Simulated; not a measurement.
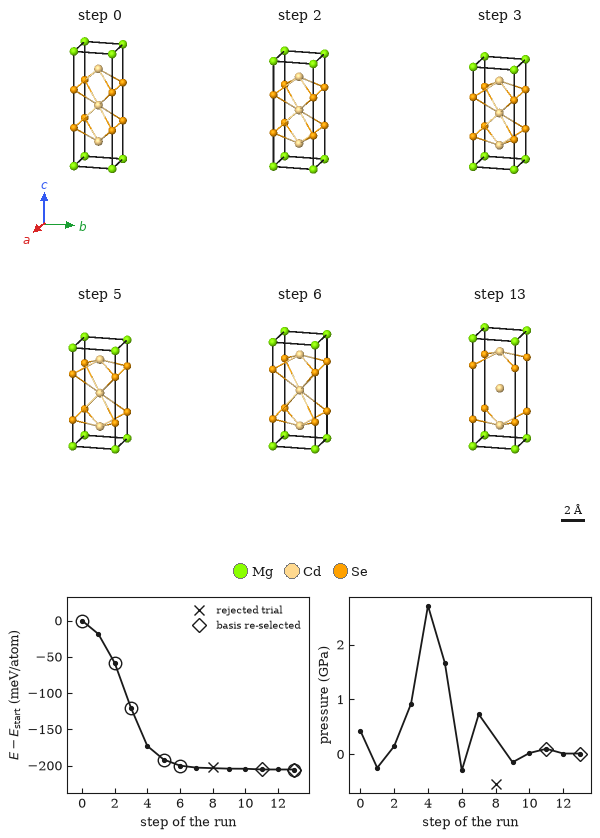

Frames of a relaxation of crystalline MgCd3Se2 (a generated structure, set up in P4/mmm), marked on the history of the run. Style: ball-and-stick. Shown: the cell of the calculation, slightly off an axis.

These are results of DFT PBE, scalar-relativistic, plane waves, PAW, not measurements. (plane-wave cutoff 420 eV; k-point mesh 10 × 10 × 4; occupations gaussian; smearing width 0.1 eV; no spin polarisation; cell and atoms relaxed; force threshold 0.01 eV/Å; at most 80 steps)

**Describe the path.**

After 10 accepted moves (13 points after the start) the energy has fallen by 205 meV per atom. The largest force component goes from 0.1 to 0.0019 eV/Å. Pressure: 0.43 GPa at the start and 0.01 GPa at the end. The line search rejected the trial step at point 8 of the run, counted from 0. At 2 points the geometry stayed and the basis and grid were re-selected for the new cell (energy shift of 1.0 meV per atom at most each time). The largest moves relative to the cell, 0.85 Å, are those of Se atoms. Largest moves by element: Se 0.85 Å, Cd 0.27 Å. Mg stays in place. Cell: a = b 3.576 → 3.946 Å (+10.3 %), c 10.691 → 10.041 Å (−6.1 %). Volume +14.4 %. Among the contacts that change: Mg–Se 3.574 → 2.504 Å, Cd–Se 3.088 → 3.758 Å, Cd–Se 2.997 → 2.940 Å. Bond angles that change, for instance: Se–Cd–Se 115.1° → 143.3°, Cd–Se–Cd 115.1° → 143.3°, Se–Cd–Se 73.2° → 84.3°. The space group stays P4/mmm (No. 123). The run took 18 min on 1 thread of Intel(R) Xeon(R) Processor @ 2.50GHz (Skylake/Cascade Lake), with other jobs on the host, peak memory 0.74 GiB. Energy changes below include the shifts from bases selected anew. From step 0 to 2: Se atoms move most (0.15 Å), energy −58.3 meV per atom. From step 2 to 3: Se atoms move most (0.15 Å), volume −0.6 %, energy −62.2 meV per atom. From step 3 to 5: Se atoms move most (0.33 Å), volume +6.9 %, energy −71.1 meV per atom. From step 5 to 6: Se atoms move most (0.05 Å), volume +4.3 %, energy −8.4 meV per atom. From step 6 to 13: Se atoms move most (0.12 Å), volume +3.1 %, energy −5.3 meV per atom.
